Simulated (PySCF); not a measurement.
# Frequency calculation, with input and output: CH₂AlN

System: CH₂AlN, SMILES N#[C][AlH2].
Method: HF/pcseg-0, RHF, dispersion D3(0), sfX2C (PySCF 2.14.0).

The geometry was optimised with HF/pcseg-0 saddle symmetrised.

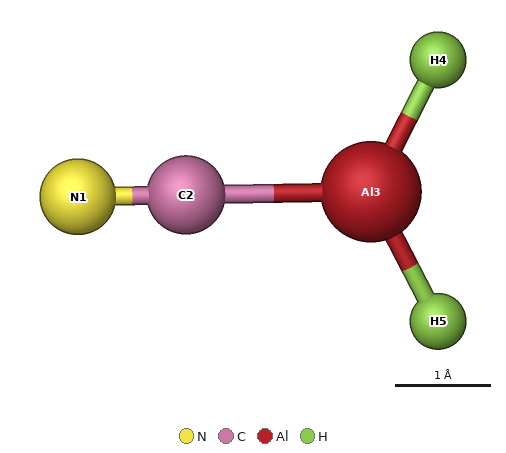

Fig. 1: The structure as given in the input (ball-and-stick view, seen on its broad side; atoms are numbered from 1 in the order of the input). Sticks mark near contacts. Bond lengths as drawn: Al–C 1.96 Å, Al–H 1.56 Å and C–N 1.15 Å.

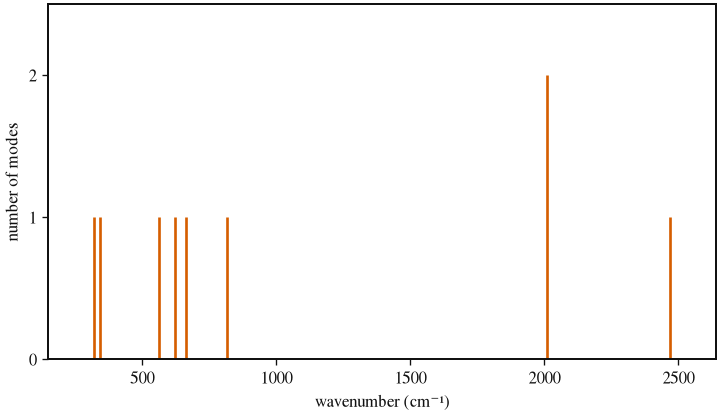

Fig. 2: Harmonic vibrational wavenumbers from the force constants; neighbouring modes closer than 10 cm⁻¹ are counted in one stick. 9 modes from 321 to 2470 cm⁻¹, none imaginary.

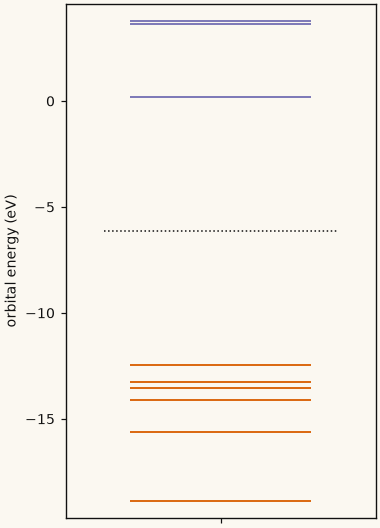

Fig. 3: Orbital energies near the frontier; the dotted line parts filled from empty levels, and levels within 0.02 eV of each other stand side by side. Highest filled −12.45 eV, lowest empty 0.20 eV, 12.65 eV apart.

The input that produced these results follows, with the program's output.

### Input file (job.py)
```python
# N#[C][AlH2]
import numpy
from pyscf import gto, scf, symm
from pyscf.hessian import thermo

mol = gto.Mole()
mol.atom = [
    ('N', (0.873725, 0.308702, 1.675999)),
    ('C', (0.350045, 0.123222, 0.673041)),
    ('Al', (-0.544482, -0.192187, -1.045087)),
    ('H', (-1.697381, 0.784722, -1.436236)),
    ('H', (-0.040167, -1.398224, -1.898162)),
]
mol.spin = 0
mol.max_memory = 1860
mol.basis = 'pcseg-0'
mol.verbose = 3
mol.build()

myscf = scf.RHF(mol)
myscf = myscf.sfx2c1e()
myscf = myscf.density_fit(auxbasis='cc-pvqz-jkfit')
myscf.disp = 'd3zero'
myscf.kernel()

etot = myscf.e_tot
print('Final energy', etot)
hess = myscf.Hessian().kernel()
modes = thermo.harmonic_analysis(mol, hess)
print('frequencies (1/cm)', numpy.round(modes['freq_wavenumber'], 1))
symm.geom.TOLERANCE = 1e-3  # for the symmetry number
th = thermo.thermo(myscf, modes['freq_au'], 298.15, 101325)
thermo.dump_thermo(mol, th)
```

Launched with:
```bash
OMP_NUM_THREADS=1 python job.py
```

### What the program printed
```
converged SCF energy = -335.259047171257
Final energy -335.2590471712566

WARN: DFTD3 does not support analytical Hessian, using finite difference

WARN: Mole.unit (angstrom) is changed to Bohr

frequencies (1/cm) [ 321.   343.7  563.7  621.9  665.5  817.6 2007.5 2017.1 2469.9]
temperature 298.1500 [K]
pressure 101325.00 [Pa]
Rotational constants [GHz] 129.80387 4.84787 4.67333
Symmetry number 1
Zero-point energy (ZPE) 0.02239 [Eh]   58783.927 [J/mol]
                           tot       elec      trans        rot        vib
Entropy [J/mol/K]       268.323      0.000    158.728     92.961     16.634
Cv [J/mol/K]             53.647      0.000     12.472     12.472     28.704
Cp [J/mol/K]             61.962      0.000     20.786     12.472     28.704
Internal energy [J/mol]                      3718.434   3718.434  62181.813
Internal energy [Eh]   -335.23253  -335.25905
Enthalpy [J/mol]                             6197.391   3718.434  62181.813
Enthalpy [Eh]          -335.23159
Gibbs free energy [J/mol]                  -41127.232 -23997.808  57222.304
Gibbs free energy [Eh] -335.26206
```

### Summary

```tsv
quantity	value
outcome	converged
total energy	−335.259047 hartree
dispersion energy	−0.001428 hartree
basis functions	35
HOMO	−12.45 eV
LUMO	0.20 eV
zero-point energy	0.022390 hartree
dipole moment	3.67 D
wavenumbers, lowest and highest	321 and 2470 cm⁻¹
hardware	1 thread of Arm Neoverse V1, 24 GiB of memory available, shared host
wall time	6.3 s
peak memory	0.26 GiB
```

### Remarks

Also noted for this run: symmetry number missed.
